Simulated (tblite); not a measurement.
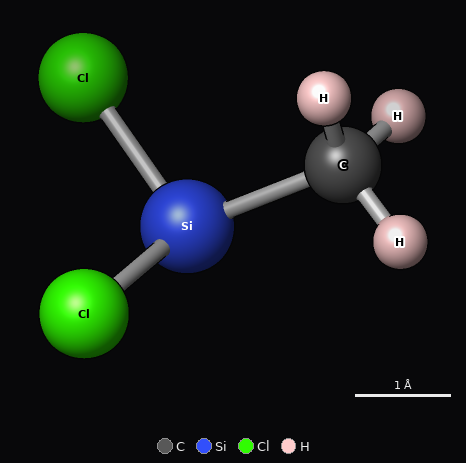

Fig. 1: The structure as given in the input (ball-and-stick view, seen at a tilt). Bond lengths as drawn: Cl–Si 2.04 Å, C–H 1.09 Å and C–Si 1.90 Å.

**Frequency calculation, with input and output: CH₃Cl₂Si**

System: CH₃Cl₂Si, multiplicity 2, SMILES C[Si](Cl)Cl.
Method: GFN2-xTB harmonic vibrations, gas phase (tblite 0.8.0).

Input file
```
{"job": {"kind": "ir", "xc": "GFN2-xTB", "basis": "xTB"}, "charge": 0, "multiplicity": 2}
C     -0.982098    -0.353712     0.165145
Si     0.783670     0.276066    -0.166531
Cl     0.736572     2.263645    -0.625302
Cl     1.922013     0.033611     1.509554
H     -0.978765    -1.404684     0.435496
H     -1.426888     0.205059     0.987692
H     -1.616992    -0.230844    -0.706281
```

The first line tells a small driver script what to run in tblite; the rest is the geometry in Å.

Hardware: 1 CPU thread, shared host.

Launched with:
```bash
OMP_NUM_THREADS=1 python <driver script> task.json out
```

Log
```
mode    cm-1     km/mol
  1     110.2      0.16
  2     138.6      4.41
  3     145.2      3.34
  4     201.5      5.79
  5     428.2     25.91
  6     477.6     75.32
  7     731.0     69.57
  8     834.8     35.18
  9     838.7    109.01
 10    1352.2     12.26
 11    1456.7      0.44
 12    1467.6      4.43
 13    2996.2     12.76
 14    3056.1      2.16
 15    3056.6     15.50
ZPE 103.424  H(298)-E 122.191  G(298)-E 20.338 kJ/mol  S 341.62 J/(mol K)
```

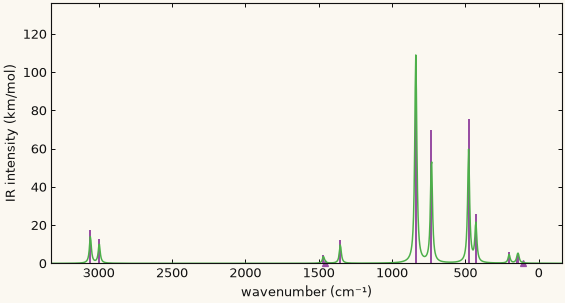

Fig. 2: Harmonic infrared spectrum, unscaled: sticks (degenerate modes added up, dark ones marked on the axis) with a Lorentzian envelope of 16 cm⁻¹ full width, scaled to the tallest stick. 15 modes from 110 to 3057 cm⁻¹, none imaginary. The strongest line is at 839 cm⁻¹ (109 km/mol). All modes, in cm⁻¹ (km/mol): 110 (0.2), 139 (4.4), 145 (3.3), 202 (5.8), 428 (26), 478 (75), 731 (70), 835 (35), 839 (109), 1352 (12.3), 1457 (0.4), 1468 (4.4), 2996 (12.8), 3056 (2.2), 3057 (15.5).

Results in brief

- outcome: converged
- total energy: −395.2311 eV
- zero-point energy: 24.7190 kcal/mol
- peak memory: 0.48 GiB

The GFN2-xTB harmonic vibrations run behind this (7 atoms in its input) took 0.16 s of wall time on one thread of Arm Neoverse V2. The machine was shared with other jobs.
